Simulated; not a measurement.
AcSi$_{2}$: several calculations on one system

### Relaxation

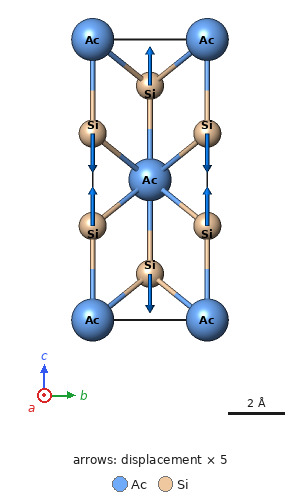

This is a relaxation of solid AcSi$_{2}$ (built on the MoSi2 type) (coarse preliminary run). The starting structure is drawn; blue arrows show the displacements (the part carried along by the change of the cell is left out), magnified 5 times.

The picture is a ball-and-stick view of the conventional cell (2 times the calculation's cell), seen along the a axis. Lengths and directions refer to the drawn axes.

The calculation used an electronic-structure code, DFT PBEsol, scalar-relativistic, plane waves, PAW. Set-up: plane-wave cutoff 600 eV; k-point mesh 6 × 6 × 6; occupations gaussian; smearing width 0.05 eV; no spin polarisation; cell relaxed at fixed volume; force threshold 0.04 eV/Å; at most 40 steps.

Which element moves most?

Answer. Silicon: up to 0.29 Å, against 0.00 Å for actinium.

What did the optimiser do to the structure, and how much energy did it gain?

Answer. Over 6 accepted moves (8 points after the start) the energy falls by 499 meV per atom. Largest force component: 0.36 eV/Å at the start, 0.0097 eV/Å at the end. Pressure: −7.63 GPa at the start and −2.88 GPa at the end. The line search rejected the trial step at point 6 of the run. The SCF was repeated once at an unchanged geometry on a basis and grid sized afresh for the cell, which shifted the energy by 0.1 meV per atom at most. The largest moves relative to the cell, 0.29 Å, are those of Si atoms. Ac stays in place. The drawn cell changes at constant volume: a = b 4.155 → 4.542 Å (+9.3 %), c 10.170 → 8.512 Å (−16.3 %). Some distances before and after: Si–Si 3.350 → 2.227 Å, Ac–Si 3.410 → 3.143 Å, Ac–Si 3.382 → 3.399 Å. New bonds form: Si–Si (3.35 → 2.23 Å). Bond angles that change, for instance: Ac–Si–Ac 120.6° → 141.8°, Ac–Si–Ac 119.7° → 109.1°, Ac–Si–Ac 75.8° → 83.8°. The space group stays I4/mmm (No. 139).

### Relaxation

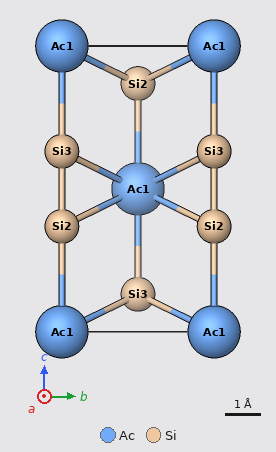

This is the input geometry for a relaxation of a crystal of AcSi$_{2}$ (built on the MoSi2 type) (coarse preliminary run). Style: ball-and-stick. Shown: the conventional cell (2 times the calculation's cell), along the a axis. Lengths and directions refer to the drawn axes.

Case: volume 27.545 Å^3/atom.

Level of theory: DFT PBEsol, scalar-relativistic, plane waves, PAW.

Input file:
```yaml
crystal:
  lattice:
    - [-2.22445223, 2.22445223, 4.1750556604]
    - [2.22445223, -2.22445223, 4.1750556604]
    - [2.22445223, 2.22445223, -4.1750556604]
  atoms:
    - { symbol: Ac, position: [0.0, 0.0, 0.0] }
    - { symbol: Si, position: [0.3686705573, 0.3686705573, 0.0] }
    - { symbol: Si, position: [0.6313294427, 0.6313294427, 0.0] }
basis:
  ecutwfc: 600
  ecutrho_ratio: 5
kpoints:
  mp_grid: { grid: [6, 6, 6] }
hamiltonian:
  xc: pbesol
scf:
  occupations: { method: gaussian, width: 0.05 }
output:
  forces: true
  stress: true
  eigenvalues: true
relax:
  f_tol: 0.04
  max_steps: 40
  cell: { stress_tol: 0.4, fix: [volume] }
```

Launched with:
```bash
dft run input.yaml --threads 4 --pin off --max-ram 4096MiB --backend cpu --events-out ev --progress --plain --runs-dir out
```

### Predict the outcome.

After 2 accepted moves (3 points after the start) the energy has fallen by 1.6 meV per atom. The largest force component goes from 0.31 to 0.0018 eV/Å. Pressure: 0.35 GPa at the start and −0.11 GPa at the end. At 1 point the geometry stayed and the basis and grid were re-selected for the new cell (energy shift of less than 0.05 meV per atom at most each time). The largest moves relative to the cell, 0.009 Å, are those of Si2 and Si3. Si3 goes along +c. Ac stays in place. The drawn cell changes at constant volume: a = b 4.449 → 4.439 Å (−0.2 %), c 8.350 → 8.387 Å (+0.4 %). Near-neighbour distances that change, for instance: Si2–Si3 2.193 → 2.221 Å, Ac1–Si2 3.078 → 3.083 Å. The space group stays I4/mmm (No. 139). The run took roughly 19 core-seconds on a shared host.

History of the run:

| step | E − E(0), meV/atom | largest force component, eV/Å | pressure, GPa | note |
| --- | --- | --- | --- | --- |
| 0 | 0.00 | 0.3072 | 0.35 |  |
| 1 | -1.36 | 0.1398 | 0.00 |  |
| 2 | -1.65 | 0.0015 | -0.11 |  |
| 3 | -1.65 | 0.0018 | -0.11 | same geometry, new basis |

Final geometry:

```
CELL_PARAMETERS angstrom
-2.21950 2.21950 4.19369
2.21950 -2.21950 4.19369
2.21950 2.21950 -4.19369
ATOMIC_POSITIONS crystal
Ac 0.00000 0.00000 0.00000
Si 0.36762 0.36762 0.00000
Si 0.63238 0.63238 0.00000
```

### A change

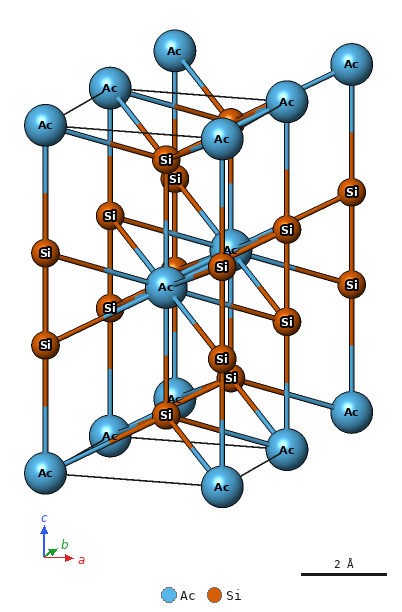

The starting point is a crystal of AcSi2 (built on the MoSi2 type). Style: ball-and-stick. Shown: the conventional cell (2 times the calculation's cell), repeated 1 × 2 × 1 with one cell outlined, slightly off an axis. Lengths and directions refer to the drawn axes.

Computed with DFT PBEsol, scalar-relativistic, plane waves, PAW. Settings: plane-wave cutoff 600 eV; k-point mesh 10 × 10 × 10; occupations gaussian; smearing width 0.05 eV; no spin polarisation.

Change: The cell is strained by +2.8 % along a, −0.1 % along c, −0.2 % along b (volume +2.6 %), the atoms keeping their fractional coordinates. No relaxation follows.

The input:
```yaml
crystal:
  lattice:
    - [-2.2821137772, 2.2156444439, 4.1914823271]
    - [2.2821137772, -2.2156444439, 4.1914823271]
    - [2.2821137772, 2.2156444439, -4.1914823271]
  atoms:
    - { symbol: Ac, position: [0.0, 0.0, 0.0] }
    - { symbol: Si, position: [0.3672594141, 0.3672594141, 0.0] }
    - { symbol: Si, position: [0.6327405859, 0.6327405859, 0.0] }
basis:
  ecutwfc: 600
  ecutrho_ratio: 5
kpoints:
  mp_grid: { grid: [10, 10, 10] }
hamiltonian:
  xc: pbesol
scf:
  occupations: { method: gaussian, width: 0.05 }
output:
  forces: true
  stress: true
  eigenvalues: true
```

Run as
```bash
dft run input.yaml --threads 4 --pin off --max-ram 4096MiB --backend cpu --events-out ev --progress --plain --runs-dir out
```

### Predict the response.

Near-neighbour distances before and after: Ac–Si 3.330 → 3.370 Å. The space group (tolerance 0.01 Å) goes from I4/mmm (No. 139) to Immm (No. 71). The energy rises by 5.6 meV per atom. The pressure goes from −0.2 to −1.3 GPa. The principal stresses (compression positive) are −0.2 GPa along c, −1.4 GPa along b, −2.2 GPa along a. The largest forces, 0.076 eV/Å, act on Si2 and Si3; on Si2 it points along +c.

The changed structure in the same view:

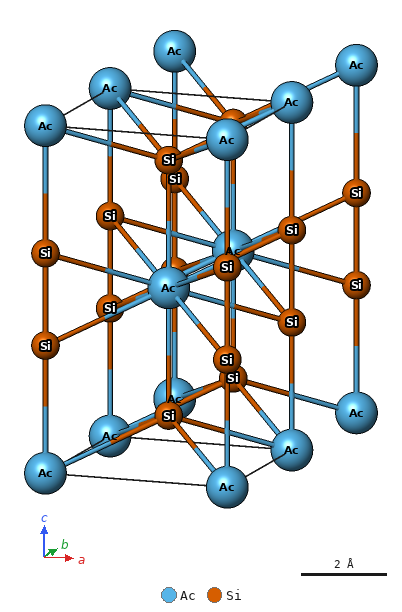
